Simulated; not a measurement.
# Single-point calculation, with input and output: HoSb (part 1 of 2)

HoSb (Fm-3m, 2 atoms in the cell), computed with DFT PBEsol, scalar-relativistic, plane waves, PAW.

The run did not end well. Figures and captions count atoms from 1; the log counts them from 0 in places.

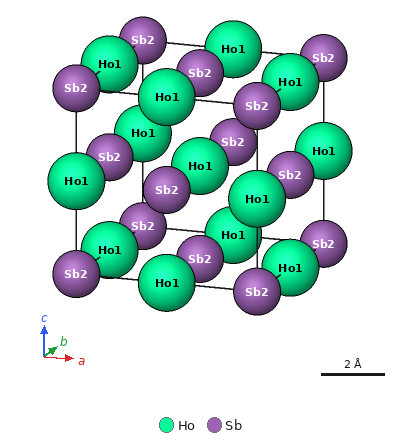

Fig. 1: The input geometry (spheres-only view of the cell 4 times as large as that of the calculation, set on its symmetry axes, seen slightly off an axis; atoms are numbered from 1 in the order of the input).

## Input
```yaml
crystal:
  lattice:
    - [0.0, 3.0751824446, 3.0751824446]
    - [3.0751824446, 0.0, 3.0751824446]
    - [3.0751824446, 3.0751824446, 0.0]
  atoms:
    - { symbol: Ho, position: [0.5, 0.5, 0.5], spin: 4.0 }
    - { symbol: Sb, position: [0.0, 0.0, 0.0] }
basis:
  ecutwfc: 420
  ecutrho_ratio: 4
kpoints:
  mp_grid: { grid: [10, 10, 10] }
hamiltonian:
  xc: pbesol
scf:
  occupations: { method: gaussian, width: 0.05 }
output:
  forces: true
  stress: true
  eigenvalues: true
  populations: true
magnetization:
  spin_polarized: true
```

## The program's output
```
Warning: where this run starts from atoms, the 4f shell of Ho (site 0, from 0) starts with a moment of 3.52 μB, by Hund's first rule and in the place of the 4.00 μB that the deck gives it, the electrons of either spin spread evenly over its orbitals. The first iterations hold it so, then one of them chooses the order of the orbitals in the run's own bands; that SCF has its whole band count from the start. To start from spheres of the given moment, with no order chosen, type scf.initial_density.shell_occupations: []
Ho: projections on atomic orbitals take those of the free atom [Kr 4d10] 4f11 5s2 5p6 5d0 6s2, of charge +0.00 (hamiltonian.pseudopotentials.projection_atoms); the dataset's partial waves leave at most 4.5e-4 of an orbital's norm unspanned inside its sphere
Engine: dft, aarch64-unknown-linux-gnu
Pseudopotentials: kind: paw
Pseudopotential: Ho, paw, valence charge 21, recommended cutoff 420 eV (normal), Ho.paw
Pseudopotential: Sb, paw, valence charge 15, recommended cutoff 420 eV (normal), Sb.paw
Functional definition: PBEsol
  exchange = pbesol_x
  correlation = pbesol_c
Crystal: 2 atoms, lattice volume = 58.162 Å³
Basis set: ecut = 420 eV, 1139 PW (Γ), exchange–correlation on 60×60×60 points (8 copies of the dense FFT grid, shifted against one another)
Bands: 24, of which v1, the nominal top of the filled ones, is band 18 counted from 1 (17 counted from 0)
Symmetry: 48 space group operations
Space group: Fm-3m (ITA 225), of the structure as read, at distance tolerance 3.9e-5 Å
Magnetic group: BNS 225.116 (UNI 1618), of the structure as read, at distance tolerance 3.9e-5 Å
k-points: 47 of 1000
Non-local potential: Ho, projectors of the file, l = 0: 3, l = 1: 2, l = 2: 2, l = 3: 3
Non-local potential: Sb, projectors of the file, l = 0: 2, l = 1: 2, l = 2: 2, l = 3: 2
PAW form: soft (Blöchl's): semilocal exchange-correlation on the pseudo side does not see the compensation charge
PAW frozen core: Ho, regenerated for the run's functional, and the local potential with it (the file was generated under x = pbe(κ = 0.804, μ = 0.2195149727645171), c = pbe(β = 0.06672455060314922))
PAW frozen core: Sb, regenerated for the run's functional, and the local potential with it (the file was generated under x = pbe(κ = 0.804, μ = 0.2195149727645171), c = pbe(β = 0.06672455060314922))
PAW one-centre angular grid: Ho, 590 points (default); XC on 64 Gauss nodes
PAW one-centre angular grid: Sb, 590 points (default); XC on 64 Gauss nodes
Initial density: superposition of atomic densities (chi_scale 0.1, normalization cell, long waves kept (reshape's long-wave potential 0.00 eV rms))
Initial wavefunctions: pseudopotential atomic-orbital guess
Functional: x = pbesol(κ = 0.804, μ = 0.12345679012345678), c = pbesol(β = 0.046)
SCF iter   1: F=—  HF=-17619.647721 eV  |F-HF|=—  |Δ(HF+E_count)|=         —  Δρ=2.54e-2 (↑2.54e-2 ↓2.31e-2)  dr2=2.14e0  dr2_m=2.61e-3  M=3.532 μB ∫|m|=3.532 μB  β_m=0.30  ethr=3.10e-3  ⟨swp⟩=5.5  Hψ=9460  notcnv=0
preconditioner: auto → Kerker (q_TF=auto, 2.519 Å⁻¹)  [metal: Δε(μ)=0.012 eV  Ē_g=15.369 eV  σ=0.050 eV  W_gap=0.13  n_scr=14 (ndim 8)  ℏωp=28.4 eV  f_vac=0.000  D(μ)=13.81/eV (n_scr^D=282)]
spin=Collinear: Kerker preconditioning applied to the charge; magnetization (m = ρ↑ − ρ↓) channel mixes plain (no charge-response kernel on spin).
SCF iter   2: F=—  HF=-17617.745898 eV  |F-HF|=—  |Δ(HF+E_count)|=    1.90e0  Δρ=1.57e-2 (↑1.57e-2 ↓1.33e-2)  dr2=7.99e-1  dr2_m=5.48e-3  M=3.584 μB ∫|m|=3.584 μB  β_m=0.44  ethr=3.10e-3  ⟨swp⟩=3.0  Hψ=4370  notcnv=0  defer=115
SCF iter   3: F=—  HF=-17617.484785 eV  |F-HF|=—  |Δ(HF+E_count)|=   2.61e-1  Δρ=8.26e-3 (↑8.26e-3 ↓6.25e-3)  dr2=1.91e-1  dr2_m=2.10e-3  M=3.608 μB ∫|m|=3.608 μB  β_m=0.45  ethr=2.22e-3  ⟨swp⟩=3.7  Hψ=5118  notcnv=0  defer=47
SCF iter   4: F=—  HF=-17617.603607 eV  |F-HF|=—  |Δ(HF+E_count)|=   1.19e-1  Δρ=6.02e-3 (↑2.51e-3 ↓6.02e-3)  dr2=1.67e-2  dr2_m=3.93e-3  M=3.663 μB ∫|m|=3.663 μB  β_m=0.72  ethr=5.31e-4  ⟨swp⟩=3.1  Hψ=4848  notcnv=0  defer=47
SCF iter   5: F=—  HF=-17617.622564 eV  |F-HF|=—  |Δ(HF+E_count)|=   1.90e-2  Δρ=6.65e-3 (↑1.28e-3 ↓6.65e-3)  dr2=2.42e-2  dr2_m=5.03e-3  M=3.720 μB ∫|m|=3.720 μB  β_m=0.32  ethr=4.63e-5  ⟨swp⟩=2.5  Hψ=5263  notcnv=0  defer=21
SCF iter   6: F=—  HF=-17617.524923 eV  |F-HF|=—  |Δ(HF+E_count)|=   9.76e-2  Δρ=2.83e-3 (↑1.23e-3 ↓2.83e-3)  dr2=2.38e-3  dr2_m=1.67e-3  M=3.740 μB ∫|m|=3.740 μB  β_m=0.74  ethr=4.63e-5  ⟨swp⟩=3.0  Hψ=4788  notcnv=0  defer=21
SCF iter   7: F=—  HF=-17617.504284 eV  |F-HF|=—  |Δ(HF+E_count)|=         —  Δρ=1.77e-2 (↑4.59e-4 ↓1.77e-2)  dr2=2.21e-2  dr2_m=4.22e-2  M=3.758 μB ∫|m|=3.765 μB  β_m=0.74  ethr=6.61e-6  ⟨swp⟩=2.2  Hψ=5246  notcnv=0  defer=23
Mixer restart at iter 7: flushing history
SCF iter   8: F=—  HF=-17617.953760 eV  |F-HF|=—  |Δ(HF+E_count)|=         —  Δρ=1.04e-2 (↑9.88e-4 ↓1.04e-2)  dr2=4.52e-2  dr2_m=1.50e-2  M=3.817 μB ∫|m|=3.823 μB  β_m=0.74  ethr=6.61e-6  ⟨swp⟩=2.7  Hψ=4747  notcnv=0  defer=23
Mixer restart at iter 8: flushing history
SCF iter   9: F=—  HF=-17618.011994 eV  |F-HF|=—  |Δ(HF+E_count)|=         —  Δρ=3.41e-3 (↑2.40e-3 ↓3.41e-3)  dr2=1.11e-2  dr2_m=2.41e-4  M=3.790 μB ∫|m|=3.796 μB  β_m=0.74  ethr=6.61e-6  ⟨swp⟩=3.0  Hψ=6329  notcnv=0  defer=66
Mixer restart at iter 9: flushing history
SCF iter  10: F=—  HF=-17618.025920 eV  |F-HF|=—  |Δ(HF+E_count)|=   1.39e-2  Δρ=5.22e-3 (↑3.75e-3 ↓5.22e-3)  dr2=3.67e-2  dr2_m=4.14e-4  M=3.812 μB ∫|m|=3.818 μB  β_m=0.45  ethr=6.61e-6  ⟨swp⟩=4.6  Hψ=7132  notcnv=0  defer=66
SCF iter  11: F=—  HF=-17617.999992 eV  |F-HF|=—  |Δ(HF+E_count)|=   2.59e-2  Δρ=1.01e-3 (↑6.37e-4 ↓1.01e-3)  dr2=1.43e-3  dr2_m=3.75e-5  M=3.801 μB ∫|m|=3.807 μB  β_m=0.77  ethr=6.61e-6  ⟨swp⟩=3.0  Hψ=5942  notcnv=0  defer=66
SCF iter  12: F=—  HF=-17617.999542 eV  |F-HF|=—  |Δ(HF+E_count)|=   4.50e-4  Δρ=3.87e-4 (↑7.47e-5 ↓3.87e-4)  dr2=5.87e-5  dr2_m=1.87e-5  M=3.797 μB ∫|m|=3.803 μB  β_m=0.88  ethr=3.96e-6  ⟨swp⟩=2.0  Hψ=4131  notcnv=0  defer=67
SCF iter  13: F=—  HF=-17617.999663 eV  |F-HF|=—  |Δ(HF+E_count)|=   1.21e-4  Δρ=4.00e-4 (↑7.23e-5 ↓4.00e-4)  dr2=1.02e-4  dr2_m=1.53e-5  M=3.795 μB ∫|m|=3.801 μB  β_m=0.88  ethr=1.63e-7  ⟨swp⟩=2.1  Hψ=2541  notcnv=0  defer=67
SCF iter  14: F=—  HF=-17617.999754 eV  |F-HF|=—  |Δ(HF+E_count)|=   9.04e-5  Δρ=3.93e-5 (↑3.93e-5 ↓2.87e-5)  dr2=2.22e-6  dr2_m=9.89e-8  M=3.792 μB ∫|m|=3.798 μB  β_m=0.94  ethr=1.63e-7  ⟨swp⟩=2.0  Hψ=4110  notcnv=0  defer=67
SCF iter  15: F=—  HF=-17617.999753 eV  |F-HF|=—  |Δ(HF+E_count)|=   2.48e-7  Δρ=2.69e-5 (↑8.19e-6 ↓2.69e-5)  dr2=3.76e-7  dr2_m=1.48e-7  M=3.793 μB ∫|m|=3.799 μB  β_m=0.97  ethr=6.16e-9  ⟨swp⟩=2.0  Hψ=3966  notcnv=0  defer=67
SCF iter  16: F=—  HF=-17617.999754 eV  |F-HF|=—  |Δ(HF+E_count)|=   1.01e-6  Δρ=4.05e-6 (↑2.23e-6 ↓4.05e-6)  dr2=2.50e-8  dr2_m=1.17e-9  M=3.793 μB ∫|m|=3.798 μB  β_m=0.95  ethr=1.05e-9  ⟨swp⟩=2.1  Hψ=4035  notcnv=0  defer=67
SCF iter  17: F=-17617.999754 eV  HF=-17617.999754 eV  |F-HF|=1.76e-9  |Δ(HF+E_count)|=   1.17e-8  Δρ=1.44e-6 (↑1.44e-6 ↓1.17e-6)  dr2=5.98e-9  dr2_m=4.80e-11  M=3.793 μB ∫|m|=3.798 μB  ethr=6.95e-11  ⟨swp⟩=5.5  Hψ=9302  notcnv=0
SCF 1 converged in 17 iterations: F = -17617.999754 eV  dr2 = 5.98e-9
  greatest PAW one-centre occupation: 0.998 electrons in one spin orbital (limit 2), on the Ho atom at site 0 (counted from 0), in its partial waves of l = 0
Symmetry: 4 space group operations
k-points: 282 of 1000
```

Time and hardware: the PBEsol single point behind this (2 atoms in its input) was stopped at its time limit after 2.6 min of wall time on 4 threads (processor not recorded). The program was a development build.
